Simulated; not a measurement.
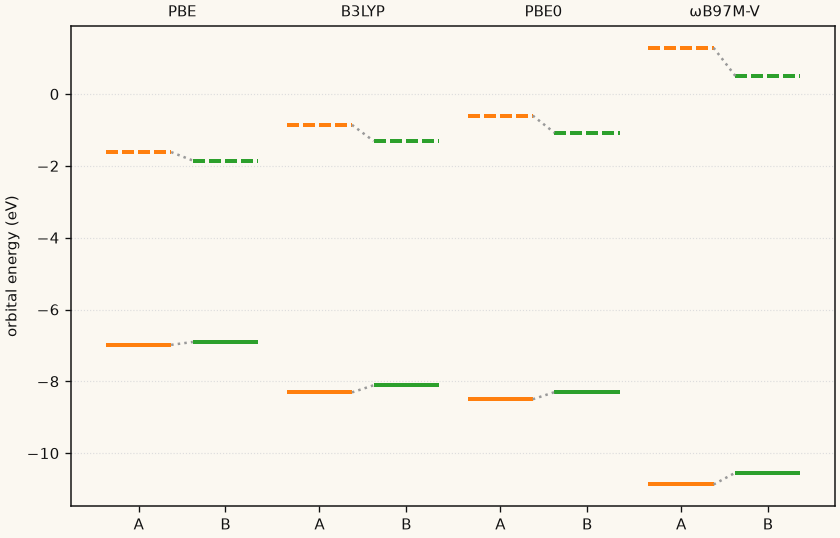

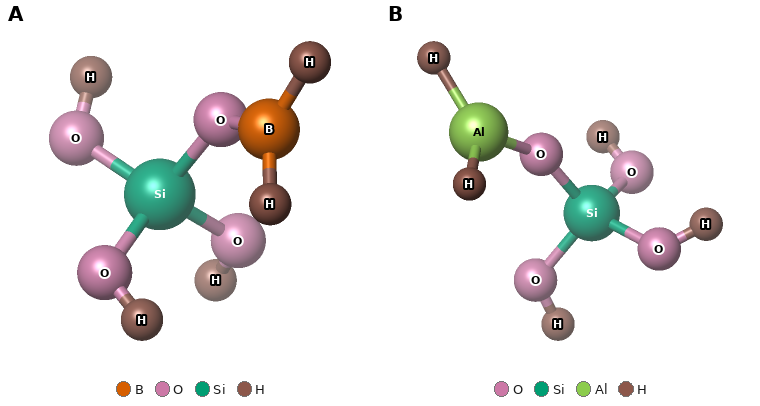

One change: A, BSiH₅O₄ (SMILES BO[Si](O)(O)O), becomes B, AlSiH₅O₄ (SMILES O[Si](O)(O)[O][AlH2]). BH₂ on O is replaced by AlH₂. HOMO (solid) and LUMO (dashed) computed in def2-TZVPP at PBE0-D4/def2-TZVP geometries, both minima by their frequencies, gas phase. Empty levels above zero depend strongly on the basis.

> What does the change do to HOMO and LUMO?

PBE: the HOMO rises by 0.08 eV, the LUMO falls by 0.24 eV, and the separation goes from 5.37 to 5.05 eV. B3LYP: the HOMO rises by 0.20 eV, the LUMO falls by 0.45 eV, and the separation goes from 7.45 to 6.80 eV. PBE0: the HOMO rises by 0.20 eV, the LUMO falls by 0.48 eV, and the separation goes from 7.90 to 7.22 eV. ωB97M-V: the HOMO rises by 0.33 eV, the LUMO falls by 0.78 eV, and the separation goes from 12.16 to 11.05 eV.

> Do the functionals agree on the effect?

They agree on the direction for both levels; the HOMO shift lies between 0.08 and 0.33 eV and the LUMO shift between −0.78 and −0.24 eV, while the separations themselves differ by up to 6.8 eV between functionals.

Known limits of this run: one conformer of each flexible molecule.
